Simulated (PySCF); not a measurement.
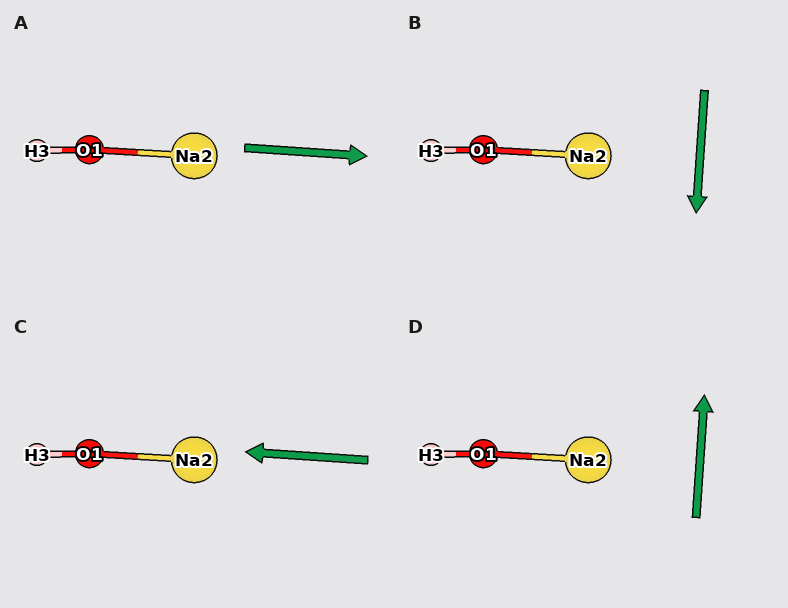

The same molecule four times, each with an arrow. Computed geometry: PBE0-D3(BJ)/def2-SVP optimisation. No frequency run is at hand to confirm it as a minimum. Properties computed with CAM-B3LYP/def2-SVPD, gas phase (PySCF 2.14.0).

### Which arrow points along the dipole moment, from the negative to the positive end?

A. The dipole moment is 6.65 D; it points from the side of H3 to the side of Na2 (the outermost atoms at the two ends).

Cost: the TDDFT CAM-B3LYP/def2-SVPD run behind this (3 atoms in its input) took 1.1 s (wall time) on one thread (processor not recorded).
